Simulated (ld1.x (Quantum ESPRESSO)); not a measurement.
**Run report: Cm, pseudopotential generation**

- system: curium (Cm, Z = 96), core [Xe] 4f14 5d10 5f7, reference valence 6s2 6p6 6d1 7s2 7p0, valence charge 11.
- method: PAW potential, PBE, scalar-relativistic, made with ld1.x (Quantum ESPRESSO) 7.5

Input:
```
 &input
   title='Cm', zed=96., rel=1, dft='PBE', iswitch=3,
   config='[Rn] 5f7 6d1 6f-2 7s2 7p0',
   nld=4, rlderiv=5.15, eminld=-6.0, emaxld=5.0, deld=0.02
 /
 &inputp
   pseudotype=3, lpaw=.true., tm=.true., lloc=-1, rcloc=2.10,
   nlcc=.true., new_core_ps=.true., rcore=2.25,
   which_augfun='PSQ', rmatch_augfun=1.25,
   file_pseudopw='Cm.UPF', file_wfcaegen='ae.wfc', file_wfcncgen='nc.wfc', file_beta='beta', file_chi='chi', file_wfcusgen='us.wfc'
 /
8
6S  1  0   2.00   0.00  1.75  2.45  0.0
7S  2  0   2.00   0.00  1.75  2.45  0.0
6P  2  1   6.00   0.00  2.20  2.40  0.0
7P  3  1   0.00   0.00  2.20  2.40  0.0
6D  3  2   1.00   0.00  3.50  4.40  0.0
6D  3  2   0.00   0.15  3.50  4.40  0.0
6F  4  3  -2.00   0.05  3.50  4.75  0.0
6F  4  3  -2.00   2.85  3.50  4.75  0.0
 &test
   configts(1)='6s2 6p6 6d1 7s2 7p0'
 /
```

Hardware: 1 CPU thread, shared host.

Command:
```bash
ld1.x < Cm.in > Cm.out
```

Log:
```
     Program LD1 v.7.5
     --------------------------- All-electron run ----------------------------

     Cm
     scalar relativistic calculation

     atomic number is 96.00
     dft =PBE   lsd =0 sic =0 latt =0  beta=0.20 tr2=1.0E-14
     Exchange-correlation= PBE
                           (   1   4   3   4   0   0   0)
     mesh =1295 r(mesh) = 100.54967 a.u. xmin = -7.00 dx = 0.01250
     1 Ry =  13.60569312 eV, c = 137.03599908

     n l     nl                  e(Ry)          e(Ha)          e(eV)
     1 0     1S 1( 2.00)     -9480.2851     -4740.1425   -128985.8495
     2 0     2S 1( 2.00)     -1802.1916      -901.0958    -24520.0662
     2 1     2P 1( 6.00)     -1471.7735      -735.8868    -20024.4991
     3 0     3S 1( 2.00)      -461.4382      -230.7191     -6278.1860
     3 1     3P 1( 6.00)      -370.7350      -185.3675     -5044.1065
     4 0     4S 1( 2.00)      -120.7101       -60.3550     -1642.3446
     4 1     4P 1( 6.00)       -91.1636       -45.5818     -1240.3438
     3 2     3D 1(10.00)      -297.6655      -148.8328     -4049.9459
     5 0     5S 1( 2.00)       -27.5122       -13.7561      -374.3226
     5 1     5P 1( 6.00)       -18.1903        -9.0951      -247.4914
     4 2     4D 1(10.00)       -63.3729       -31.6865      -862.2323
     6 0     6S 1( 2.00)        -4.1198        -2.0599       -56.0523
     5 2     5D 1(10.00)        -8.8965        -4.4482      -121.0430
     4 3     4F 1(14.00)       -34.5674       -17.2837      -470.3137
     6 1     6P 1( 6.00)        -1.9073        -0.9536       -25.9496
     5 3     5F 1( 7.00)        -0.4998        -0.2499        -6.7995
     6 2     6D 1( 1.00)        -0.1475        -0.0737        -2.0065
     7 0     7S 1( 2.00)        -0.3327        -0.1663        -4.5265
     7 1     7P 1( 0.00)        -0.0818        -0.0409        -1.1125

     final scf error:  4.9E-15 reached in  34 iterations

     Etot =  -62451.317556 Ry,  -31225.658778 Ha, -849693.461798 eV

     Ekin =   75031.873197 Ry,   37515.936599 Ha, 1020860.641167 eV
     Encl = -159527.234796 Ry,  -79763.617398 Ha,-2170478.601395 eV
     Eh   =   23064.046772 Ry,   11532.023386 Ha,  313802.342558 eV
     Exc  =   -1020.002730 Ry,    -510.001365 Ha,  -13877.844128 eV

     normalization and overlap integrals

     s(1S/1S) =  1.000000  <r> =   0.0128  <r2> =    0.0002  r(max) =   0.0075
     s(2S/2S) =  1.000000  <r> =   0.0536  <r2> =    0.0034  r(max) =   0.0450
     s(2P/2P) =  1.000000  <r> =   0.0506  <r2> =    0.0031  r(max) =   0.0392
     s(3S/3S) =  1.000000  <r> =   0.1385  <r2> =    0.0220  r(max) =   0.1285
     s(3P/3P) =  1.000000  <r> =   0.1439  <r2> =    0.0240  r(max) =   0.1318
     s(4S/4S) =  1.000000  <r> =   0.2986  <r2> =    0.1006  r(max) =   0.2860
     s(4P/4P) =  1.000000  <r> =   0.3237  <r2> =    0.1189  r(max) =   0.3082
     s(3D/3D) =  1.000000  <r> =   0.1312  <r2> =    0.0201  r(max) =   0.1079
     s(5S/5S) =  1.000000  <r> =   0.6128  <r2> =    0.4196  r(max) =   0.5831
     s(5P/5P) =  1.000000  <r> =   0.6923  <r2> =    0.5377  r(max) =   0.6526
     s(4D/4D) =  1.000000  <r> =   0.3351  <r2> =    0.1291  r(max) =   0.3082
     s(6S/6S) =  1.000000  <r> =   1.3433  <r2> =    2.0162  r(max) =   1.2345
     s(5D/5D) =  1.000000  <r> =   0.8043  <r2> =    0.7343  r(max) =   0.7303
     s(4F/4F) =  1.000000  <r> =   0.3275  <r2> =    0.1250  r(max) =   0.2653
     s(6P/6P) =  1.000000  <r> =   1.6819  <r2> =    3.1899  r(max) =   1.4891
     s(5F/5F) =  1.000000  <r> =   1.2305  <r2> =    1.8751  r(max) =   0.9145
     s(6D/6D) =  1.000000  <r> =   3.2064  <r2> =   12.6184  r(max) =   2.2494
     s(7S/7S) =  1.000000  <r> =   3.8264  <r2> =   16.6147  r(max) =   3.2322
     s(7P/7P) =  1.000000  <r> =   5.9891  <r2> =   41.5126  r(max) =   4.8218

     ------------------------ End of All-electron run ------------------------

     --------------------- Generating PAW atomic setup --------------------

      Generating local potential from pseudized AE potential:
      Matching radius rcloc =   2.1000

      Local pseudo, rcloc= 2.087 Estimated cut-off energy=     5.81 Ry

      Computing core charge for nlcc:

       r > 2.28 : true rho core
      Core charge pseudized with two Bessel functions
      Integrated core pseudo-charge :   4.38
      Wfc-us  6S rcutus= 2.425  Estimated cut-off energy=     9.81 Ry
      Wfc-us  7S rcutus= 2.425  Estimated cut-off energy=    19.83 Ry
      Wfc-us  6P rcutus= 2.425  Estimated cut-off energy=    14.39 Ry
      Wfc-us  7P rcutus= 2.425  Estimated cut-off energy=    25.62 Ry
      Wfc-us  6D rcutus= 4.418  Estimated cut-off energy=     6.00 Ry
      Wfc-us  6D rcutus= 4.418  Estimated cut-off energy=    10.19 Ry
      Wfc-us  6F rcutus= 4.762  Estimated cut-off energy=     6.18 Ry
      Wfc-us  6F rcutus= 4.762  Estimated cut-off energy=     7.75 Ry

     Required augmentation: PSQ   radius:    1.250000

     Q pseudized with Bessel functions
     Expected ecutrho=     387.2926 due to l1=  3   l2=  3

 %%%%%%%%%%%%%%%%%%%%%%%%%%%%%%%%%%%%%%%%%%%%%%%%%%%%%%%%%%%%%%%%%%%%%%%%%%%%%%
     Error in routine new_paw_hamiltonian (1):
     negative rho
 %%%%%%%%%%%%%%%%%%%%%%%%%%%%%%%%%%%%%%%%%%%%%%%%%%%%%%%%%%%%%%%%%%%%%%%%%%%%%%

     stopping ...
```

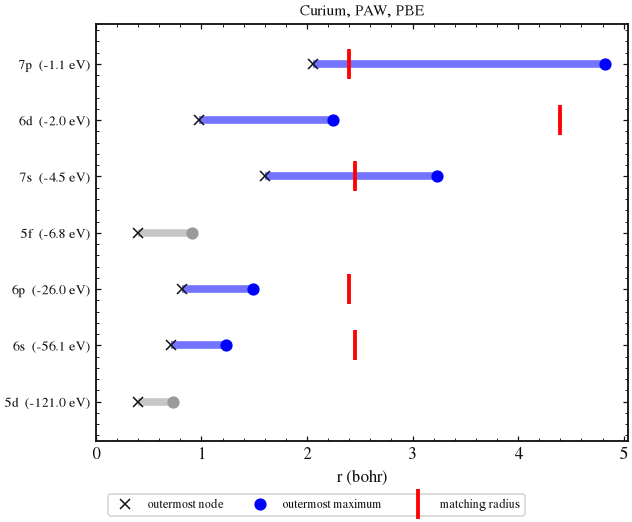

Outer shells of the all-electron reference atom: each bar runs from the outermost node (or the nucleus) to the outermost maximum of u(r); the tick is the radius chosen for the pseudo-wave. Shells without a tick have no pseudo-wave of their own. Levels, nodes and maxima are from ld1.x, scalar-relativistic.

- Radii against the shells: 6s: 2.45 bohr, outside the maximum; 6p: 2.40 bohr, outside the maximum; 7s: 2.45 bohr, between node and maximum; 6d: 4.40 bohr, outside the maximum; 7p: 2.40 bohr, between node and maximum.

What the run reported:

- outcome: ended with an error

Diagnosis:

The generator stopped with the message “new_paw_hamiltonian: negative rho”. In words: the spherical valence density built from the smooth waves and the augmentation charge turned negative at some radius. The open f shell is frozen into the core, so the potential fits one valence alone and carries no f magnetism.

The calculation behind this lasted 0.22 s of wall time on one thread (processor not recorded).
